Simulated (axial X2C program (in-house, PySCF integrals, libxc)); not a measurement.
Relativistic diatomic calculation for AtN⁺

- system: AtN⁺, single determinant with M_S = 1/2 and |Λ| = 1.
- method: PBE0, spin-free X2C-1e, At dyall-cv3z, N dyall-av3z (cores contracted) (axial X2C program (in-house, PySCF integrals, libxc))

### The input
```
{"zs": [85, 7], "q": 1, "bas": ["dyall-cv3z", "dyall-av3z"], "levels": ["PBE0", "HF", "BLYP"], "cc": true, "r0": 2.18, "thr": -1.0, "nmax": 90, "npts": 10, "nst": 2, "ntry": 6}
```

The line is the task of a batch: nuclear charges, charge, bases, the levels to run, a first guess of the distance and further settings. This report covers PBE0 without spin-orbit coupling. The log is that of the reference distance 2.057 Å, started from orbitals converged before.

The run was one of a batch that the task file lists, launched with:
```bash
python <driver script> task.json out
```

### The program's output
```
spin-free X2C-1e  PBE0
basis functions 205  fitting functions 1109  grid points 5079
iter        total energy     max residual
   1     -22927.944462005     4.43e-05
   2     -22927.944462020     3.20e-05
   3     -22927.944462029     3.45e-05
   4     -22927.944462033     6.87e-06
converged
one-electron -31570.27149223  Coulomb 8916.67207682  exact exchange -105.24061283  xc functional -322.17222208  nuclear repulsion 153.06778828
```

### The points of the curve

| R (Å) | E (hartree) | dipole (D; origin at the first atom, positive when the second is positive) | highest filled (eV) | lowest empty (eV) |
| --- | --- | --- | --- | --- |
| 1.790 | −22927.928422 | −0.88 | −14.13 | −11.87 |
| 1.872 | −22927.941308 | −0.56 | −14.28 | −12.10 |
| 1.934 | −22927.945221 | −0.32 | −14.35 | −12.22 |
| 1.995 | −22927.945936 | −0.09 | −14.40 | −12.31 |
| 2.057 | −22927.944462 | 0.12 | −14.43 | −12.36 |
| 2.129 | −22927.940896 | 0.36 | −14.46 | −12.39 |
| 2.201 | −22927.936086 | 0.59 | −14.47 | −12.39 |
| 2.294 | −22927.929000 | 0.89 | −14.46 | −12.37 |
| 2.407 | −22927.920182 | 1.24 | −14.43 | −12.31 |
| 2.571 | −22927.908898 | 1.67 | −14.37 | −12.23 |

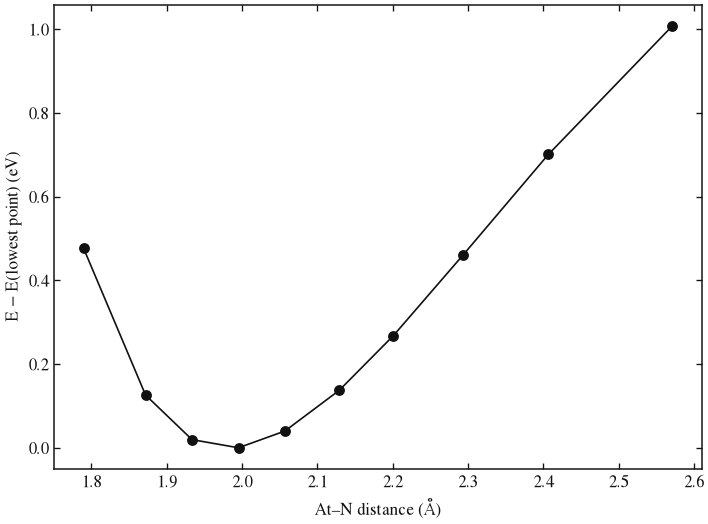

Fig. 1: Energy at 10 bond lengths, for one set of occupations held fixed; the line joins the points. A polynomial of degree 6 through 9 points gives rₑ = 1.981 Å, ωₑ = 591.3 cm⁻¹, ωₑxₑ = 4.1 cm⁻¹ and Bₑ = 0.3271 cm⁻¹. The minimum lies 2.02 eV below At⁺ + N, each computed as one determinant at the same level.

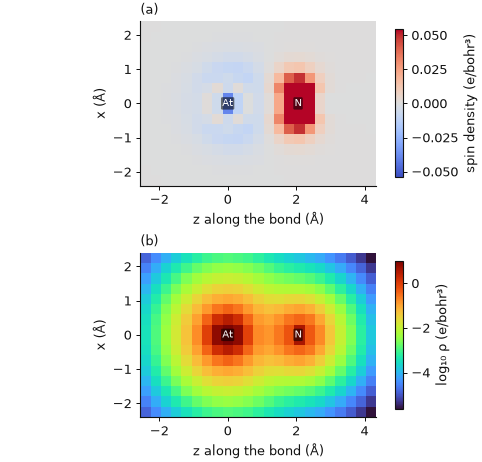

Fig. 2: (a) spin density; (b) electron density on a logarithmic scale, in a plane that holds the axis, at 2.06 Å, on points 0.3 Å apart (one half computed, the other mirrored); the structure near the nuclei is finer than these points.

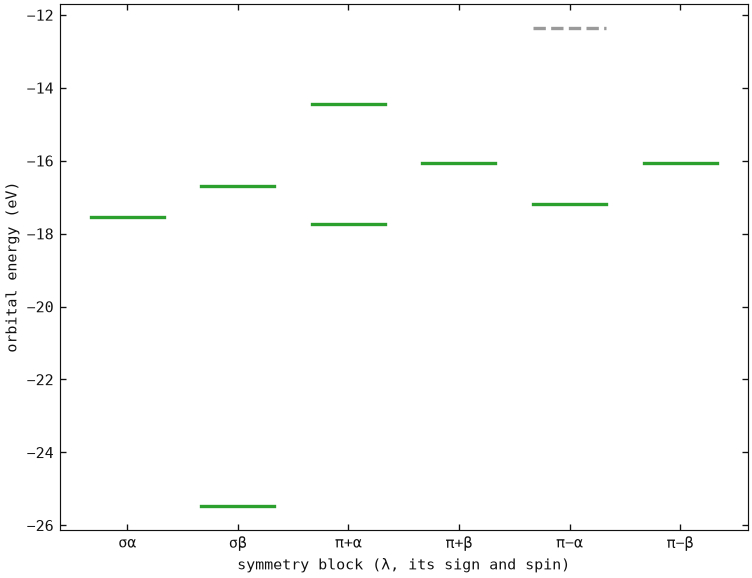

Fig. 3: Orbital energies near the frontier at 2.06 Å, filled (solid) and empty (dashed); a label such as π−α means λ = −1 and α spin. The highest filled orbital (π+α; 72 % At p, 20 % N p) lies at −14.43 eV, the lowest empty one (π−α; 71 % At p, 20 % N p) at −12.36 eV.

### Results in brief

- outcome: converged
- bond length rₑ: 1.981 Å
- ωₑ: 591.3 cm⁻¹
- energy at the minimum: −22927.94600 hartree
- depth below the fragments: 2.02 eV
- largest ⟨S²⟩ along the curve: 2.04
- hardware: 1 thread of AMD EPYC (Zen 5), 64 GiB of memory available, shared host
- wall time: 9.2 s
- peak memory: 0.76 GiB

### Remarks

⟨S²⟩ reaches 2.04 where a pure state of this multiplicity has 0.75, so the determinant is spin-contaminated.
